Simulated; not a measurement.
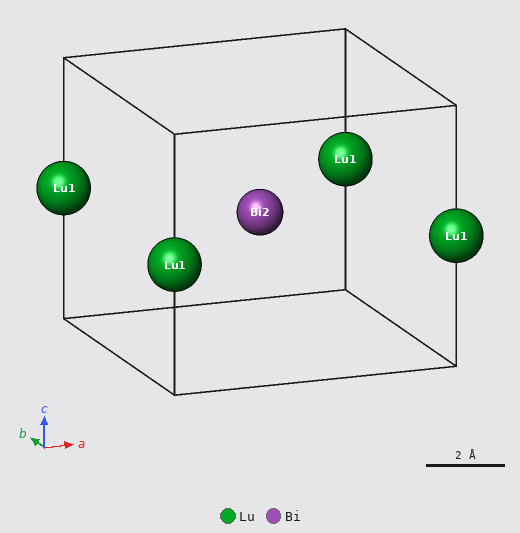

*The starting structure (ball-and-stick view of the cell of the calculation, with the vacuum cut short, seen slightly off an axis; atoms are numbered from 1 in the order of the input).*

## LuBi: geometry relaxation

The run: geometry relaxation of LuBi (slab, 2 atoms in the cell). Method and program: DFT, PBE, dispersion d3bj, plane waves, PAW.

The run did not end well. Figures and captions count atoms from 1; the log counts them from 0 in places.

### Input file
```yaml
crystal:
  lattice:
    - [7.81902023, 0.0, 0.0]
    - [0.0, 7.97859207, 0.0]
    - [0.0, 0.0, 52.9123308]
  atoms:
    - { symbol: Lu, position: [0.0, 0.0, 0.5000711914] }
    - { symbol: Bi, position: [0.5, 0.5, 0.4999288086] }
  periodic: [true, true, false]
basis:
  ecutwfc: 420
kpoints:
  mp_grid: { grid: [10, 10, 1] }
hamiltonian:
  xc: pbe
  dispersion: d3bj
scf:
  occupations: { method: gaussian, width: 0.1 }
  max_iter: 75
output:
  forces: true
  eigenvalues: true
  stress: true
relax:
  adjacent_minimum: "off"
  f_tol: 0.01
  max_steps: 40
```

Hardware: 2 threads of Arm Neoverse V1, 24 GiB of memory available, shared host.

Command:
```bash
dft run input.yaml --threads 2 --pin off --max-ram 5632MiB --backend cpu --events-out ev --progress --plain --runs-dir out
```

### What the program printed
```
Warning: output.stress: scf.convergence.dr2_threshold = 1e-7 eV (the SCF's general default) is looser than the 2e-10 eV advised for a printed stress (1e-10 eV for each atom of the cell: 2). What an SCF threshold leaves in a stress goes as its square root, and in the free energy as the threshold itself, and one threshold admits the most on a small cell: of the crystals measured, under no hybrid functional and no lock of the moments, on runs that ended without the residual-converged pass, on stresses that held no estimate of that error, the worst erred by over 100 MPa in a component at 1e-7 eV an atom and by under 5 at 1e-10. Every solve of this run answers to scf.convergence.dr2_threshold, and the tensor of one is reported: a single SCF on the reported geometry and on this run's grids (its basis.xc_grid and basis.ecutrho_ratio typed), with scf.convergence.dr2_threshold at 2e-10 eV or tighter, prints it and tightens no other solve. Else set scf.convergence.dr2_threshold to 2e-10 eV or tighter. The threshold is an SCF's pass mark: one that does not reach it within its budget of iterations ends unconverged, or closes short of it on a stop that the run arms, and scf.convergence.dr2_threshold's page says what that costs each kind of run
The last accepted step is kept in [file] (removed where the run ends without a failure and the disk answers)
band count auto-derived: 25 (N_el = 40.0; filled up to band 20; 24 by the electrons, moments and atoms)
Engine: dft, aarch64-unknown-linux-gnu
Pseudopotentials: kind: paw
Pseudopotential: Lu, paw, valence charge 25, recommended cutoff 420 eV (normal), Lu.paw
Pseudopotential: Bi, paw, valence charge 15, recommended cutoff 420 eV (normal), Bi.paw
Functional definition: PBE
  parameter kappa = 0.804
  parameter beta = 0.06672455060314922
  exchange = pbe_x(kappa = kappa, mu = beta*pi^2/3)
  correlation = pbe_c(beta = beta)
Crystal: 2 atoms, lattice volume = 3300.924 Å³
Basis set: ecut = 420 eV, 64525 PW (Γ), exchange–correlation on 108×108×720 points (8 copies of the dense FFT grid, shifted against one another)
Bands: 25, of which v1, the nominal top of the filled ones, is band 20 counted from 1 (19 counted from 0)
Symmetry: 4 space group operations
Space group: Pmm2 (ITA 25), of the structure as read, at distance tolerance 1.5e-4 Å
k-points: 36 of 100
Non-local potential: Lu, projectors of the file, l = 0: 3, l = 1: 2, l = 2: 2, l = 3: 3
Non-local potential: Bi, projectors of the file, l = 0: 2, l = 1: 2, l = 2: 2, l = 3: 2
PAW form: soft (Blöchl's): semilocal exchange-correlation on the pseudo side does not see the compensation charge
PAW one-centre angular grid: Lu, 590 points (default); XC on 64 Gauss nodes
PAW one-centre angular grid: Bi, 590 points (default); XC on 64 Gauss nodes
Initial density: superposition of atomic densities (neutral atoms: chi_scale 0, normalization atom), corrected by the library's trained network
Initial wavefunctions: pseudopotential atomic-orbital guess
Functional: x = pbe(κ = 0.804, μ = 0.2195149727645171), c = pbe(β = 0.06672455060314922)
SCF iter   1: F=—  HF=-27123.535013 eV  |F-HF|=—  |Δ(HF+E_count)|=         —  Δρ=4.26e-3  dr2=4.90e0  ethr=1.77e-3  ⟨swp⟩=10.4  Hψ=4050  notcnv=0
preconditioner: auto → LDOS  [metal: Δε(μ)=0.015 eV  Ē_g=5.955 eV  σ=0.100 eV  W_gap=0.09  n_scr=134 (ndim 8)  ℏωp=2.9 eV  f_vac=0.894  D(μ)=18.70/eV (n_scr^D=60)  β→1.0]
SCF iter   2: F=—  HF=-27122.681244 eV  |F-HF|=—  |Δ(HF+E_count)|=   8.54e-1  Δρ=2.60e-3  dr2=1.53e0  ethr=1.77e-3  ⟨swp⟩=4.0  Hψ=2314  notcnv=0
SCF iter   3: F=—  HF=-27122.605801 eV  |F-HF|=—  |Δ(HF+E_count)|=   7.54e-2  Δρ=3.96e-3  dr2=1.04e0  ethr=1.77e-3  ⟨swp⟩=2.3  Hψ=2103  notcnv=0
SCF iter   4: F=—  HF=-27122.512954 eV  |F-HF|=—  |Δ(HF+E_count)|=   9.28e-2  Δρ=4.51e-3  dr2=3.19e0  ethr=1.77e-3  ⟨swp⟩=14.6  Hψ=9283  notcnv=0
automatic band count: the SCF goes on with 30 bands, as 25 were too few: the levels above may hold too much charge
SCF iter   5: F=—  HF=-27122.556426 eV  |F-HF|=—  |Δ(HF+E_count)|=   4.35e-2  Δρ=2.12e-3  dr2=1.00e0  ethr=1.77e-3  ⟨swp⟩=3.4  Hψ=2065  notcnv=0
SCF iter   6: F=—  HF=-27122.519852 eV  |F-HF|=—  |Δ(HF+E_count)|=   3.66e-2  Δρ=1.95e-3  dr2=8.47e-1  ethr=1.77e-3  ⟨swp⟩=1.1  Hψ=1144  notcnv=0  defer=2
SCF iter   7: F=—  HF=-27122.483784 eV  |F-HF|=—  |Δ(HF+E_count)|=   3.61e-2  Δρ=1.76e-3  dr2=6.44e-1  ethr=1.77e-3  ⟨swp⟩=1.1  Hψ=1108  notcnv=0  defer=4
SCF iter   8: F=—  HF=-27122.405410 eV  |F-HF|=—  |Δ(HF+E_count)|=   7.84e-2  Δρ=8.88e-4  dr2=1.66e-1  ethr=1.61e-3  ⟨swp⟩=1.0  Hψ=1358  notcnv=0  defer=14
SCF iter   9: F=—  HF=-27122.401065 eV  |F-HF|=—  |Δ(HF+E_count)|=   4.34e-3  Δρ=1.09e-3  dr2=2.39e-1  ethr=4.16e-4  ⟨swp⟩=2.9  Hψ=1501  notcnv=0  defer=49
SCF iter  10: F=—  HF=-27122.388473 eV  |F-HF|=—  |Δ(HF+E_count)|=   1.26e-2  Δρ=7.15e-5  dr2=5.75e-4  ethr=4.16e-4  ⟨swp⟩=2.0  Hψ=1309  notcnv=0  defer=24
SCF iter  11: F=—  HF=-27122.388528 eV  |F-HF|=—  |Δ(HF+E_count)|=   5.53e-5  Δρ=6.95e-5  dr2=9.02e-4  ethr=1.44e-6  ⟨swp⟩=2.2  Hψ=1589  notcnv=0  defer=24
SCF iter  12: F=—  HF=-27122.388511 eV  |F-HF|=—  |Δ(HF+E_count)|=   1.72e-5  Δρ=5.95e-5  dr2=6.30e-4  ethr=1.44e-6  ⟨swp⟩=1.0  Hψ=1060  notcnv=0  defer=24
SCF iter  13: F=—  HF=-27122.388505 eV  |F-HF|=—  |Δ(HF+E_count)|=   6.26e-6  Δρ=4.45e-5  dr2=4.27e-4  ethr=1.44e-6  ⟨swp⟩=1.0  Hψ=1056  notcnv=0  defer=24
SCF iter  14: F=—  HF=-27122.388478 eV  |F-HF|=—  |Δ(HF+E_count)|=   2.67e-5  Δρ=1.08e-5  dr2=2.54e-5  ethr=1.07e-6  ⟨swp⟩=1.1  Hψ=1059  notcnv=0  defer=24
SCF iter  15: F=—  HF=-27122.388481 eV  |F-HF|=—  |Δ(HF+E_count)|=   3.01e-6  Δρ=1.64e-5  dr2=5.18e-5  ethr=6.34e-8  ⟨swp⟩=2.2  Hψ=1256  notcnv=0  defer=24
iter 16 did not close the SCF: its close was put off until two iterations running show no level that it waits for move by more than its bar (scf_convergence_deferred on its scf_iter line)
SCF iter  16: F=-27122.388477 eV  HF=-27122.388477 eV  |F-HF|=1.27e-7  |Δ(HF+E_count)|=   3.57e-6  Δρ=1.21e-6  dr2=1.63e-7  ethr=6.25e-9  ⟨swp⟩=21.8  Hψ=6043  notcnv=0
iter 17 did not close the SCF: its close was put off until two iterations running show no level that it waits for move by more than its bar (scf_convergence_deferred on its scf_iter line)
SCF iter  17: F=-27122.388477 eV  HF=-27122.388477 eV  |F-HF|=1.06e-7  |Δ(HF+E_count)|=   7.03e-8  Δρ=1.03e-6  dr2=1.31e-7  ethr=4.07e-10  ⟨swp⟩=6.1  Hψ=3871  notcnv=0
```

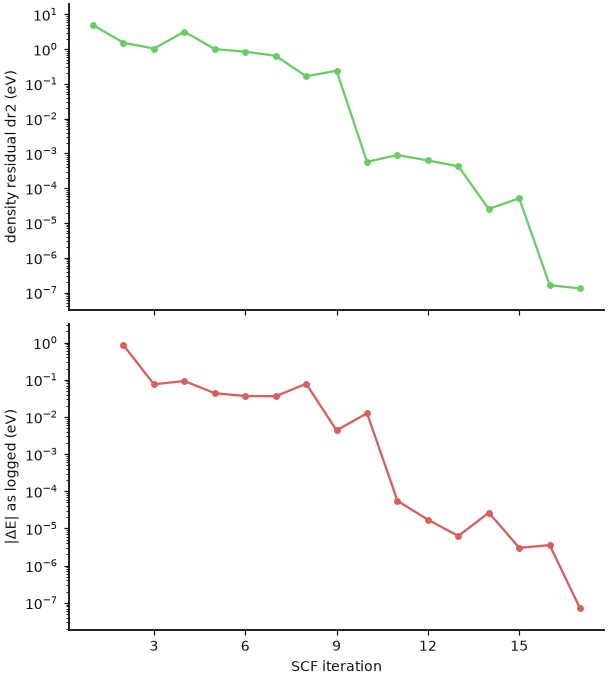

*Convergence of the self-consistent field: density residual dr2 and size of the energy change against the SCF iteration.*

The run ended after 17 iterations.

### Outcome

| quantity | value |
| --- | --- |
| outcome | stopped at the time limit |
| wall time | 5.1 min (CPU time 10 min) |
| peak memory | 4.1 GiB |

### Diagnosis

This input holds a deliberate fault: a lattice typed in bohr (`crystal.lattice`). Numbers in bohr are read as ångström, so the cell is 1.89 times too large and the atoms hardly bond. The run was cut off by its time limit, so the output is incomplete. The program warns: the SCF threshold is looser than advised for the printed stress.
